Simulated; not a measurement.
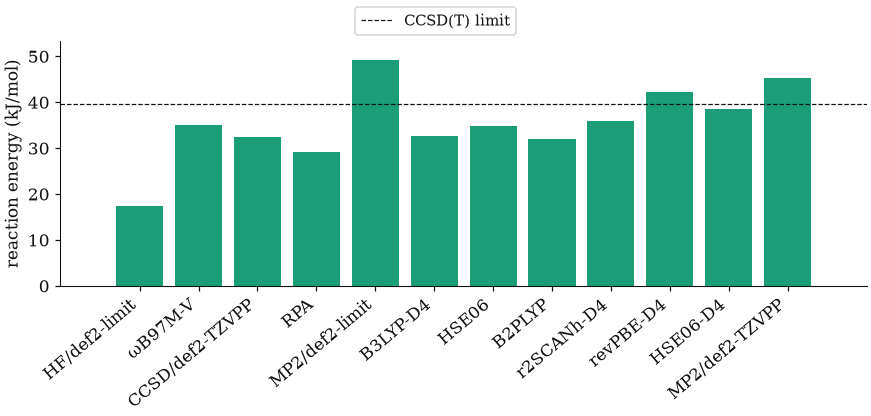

Electronic reaction energy of C₄H₁₀S (CCSCC) + BHOF₂ (OB(F)F) → C₂H₅BF₂O (CCOB(F)F) + C₂H₆S (CCS) (SMILES in brackets) at several levels (functionals in def2-TZVPP unless a basis is named), isolated molecules at PBE0-D4 triple-zeta geometries, minima by their frequencies, no zero-point or thermal terms. The line is frozen-core CCSD(T) at the basis limit (MP2 extrapolated from triple and quadruple zeta, plus CCSD(T) less MP2 in a smaller set). RPA and B2PLYP hold a correlation term that converges slowly with the basis, so part of the distance to the limit is basis error. No dispersion term is added to HSE06 and B2PLYP. The distance of CCSD/def2-TZVPP and MP2/def2-TZVPP to the limit includes basis error.

Which level comes closest to the line (CCSD(T) limit), and which misses most?

Closest HSE06-D4 (38.5 kJ/mol), against 39.5 kJ/mol; farthest HF/def2-limit (17.4 kJ/mol).

What do zero-point energy and temperature add?

Zero-point change −4.3 kJ/mol; at 298.15 K and 1 bar the CCSD(T) limit plus thermal terms gives an enthalpy of reaction of 35.8 and a free energy of 32.1 kJ/mol (harmonic PBE0-D4 modes, ideal gas).

Note: one conformer of each flexible molecule.
